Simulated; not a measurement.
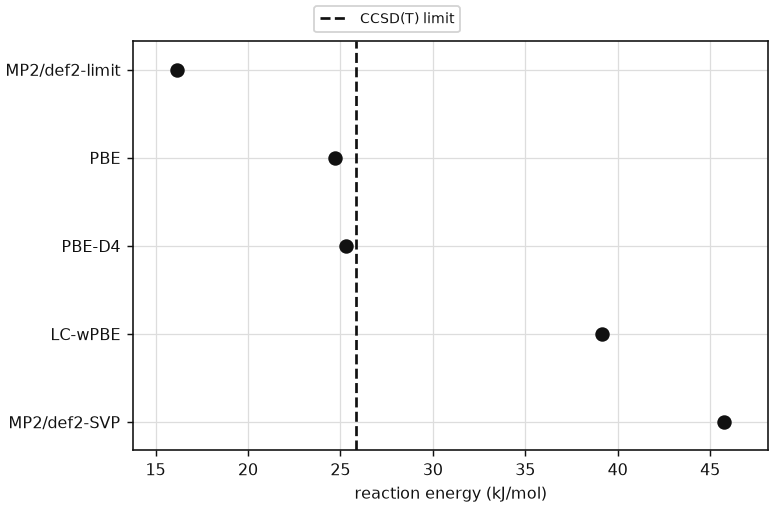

Electronic reaction energy of C₂H₂F₃I (FC(F)(F)CI) + HI (I) → CH₂I₂ (ICI) + CHF₃ (FC(F)F) (SMILES in brackets) at several levels (functionals in def2-TZVPP unless a basis is named), isolated molecules at PBE0-D4 triple-zeta geometries, minima by their frequencies, no zero-point or thermal terms. The line is frozen-core CCSD(T) at the basis limit (MP2 extrapolated from triple and quadruple zeta, plus CCSD(T) less MP2 in a smaller set). No dispersion term is added to PBE and LC-wPBE. The distance of MP2/def2-SVP to the limit includes basis error. Core potentials past Kr. The limit lies 5.7 kJ/mol from CCSD(T)/def2-TZVPP, so the line itself is uncertain by a part of that.

### Which level comes closest to the line (CCSD(T) limit), and which misses most?

Closest PBE-D4 (25.3 kJ/mol), against 25.9 kJ/mol; farthest MP2/def2-SVP (45.8 kJ/mol).

### What do zero-point energy and temperature add?

Zero-point change 11.8 kJ/mol; at 298.15 K and 1 bar the CCSD(T) limit plus thermal terms gives an enthalpy of reaction of 35.6 and a free energy of 30.4 kJ/mol (harmonic PBE0-D4 modes, ideal gas).

Known limits of this run: outer-core shells are correlated without core-valence functions, which makes the correlated values less sure; spin-orbit coupling is left out, and with I it can shift these values.
